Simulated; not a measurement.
The compound is BiClO2 (space group P4/mmm, No. 123), taken as the geometry relaxed with DFT PBE, scalar-relativistic, plane waves, PAW; the starting structure was generated, so it need not be a known form of this composition.

```cif
data_structure
_symmetry_space_group_name_H-M 'P4/mmm'
_symmetry_Int_Tables_number 123
_cell_length_a 4.1619
_cell_length_b 4.1619
_cell_length_c 5.3741
_cell_angle_alpha 90.000
_cell_angle_beta 90.000
_cell_angle_gamma 90.000
_cell_volume 93.09
loop_
_atom_site_label
_atom_site_type_symbol
_atom_site_symmetry_multiplicity
_atom_site_Wyckoff_symbol
_atom_site_fract_x
_atom_site_fract_y
_atom_site_fract_z
_atom_site_occupancy
Bi1 Bi 1 a 0.00000 0.00000 0.00000 1
Cl1 Cl 1 b 0.00000 0.00000 0.50000 1
O1 O 2 f 0.50000 0.00000 0.00000 1
```

Describe how the polyhedra about Bi are linked (bonds: Bi–Cl below 3 Å and Bi–O below 2.3 Å).

Bi: BiCl2O4 octahedron, sharing corners with six neighbours.

They form a three-dimensional framework of corner-sharing octahedra.

Centre to centre across a shared corner: 4.16 to 5.37 Å.

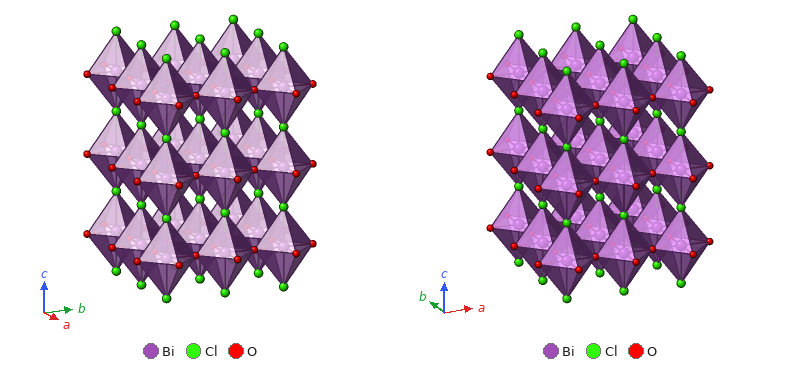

Polyhedra are drawn about Bi (bonds: Bi–Cl below 3 Å and Bi–O below 2.3 Å); other atoms are plain spheres. Two views of the same piece.

The PBE cell relaxation behind this (4 atoms in its input) needed 3.3 min of wall time on one thread of Arm Neoverse V1, with a peak memory of 0.56 GiB. Command: `dft run input.yaml --threads 1 --pin off --max-ram 2048MiB --backend cpu --events-out ev --progress --plain --runs-dir out`. The host was shared, and the program was a development build.
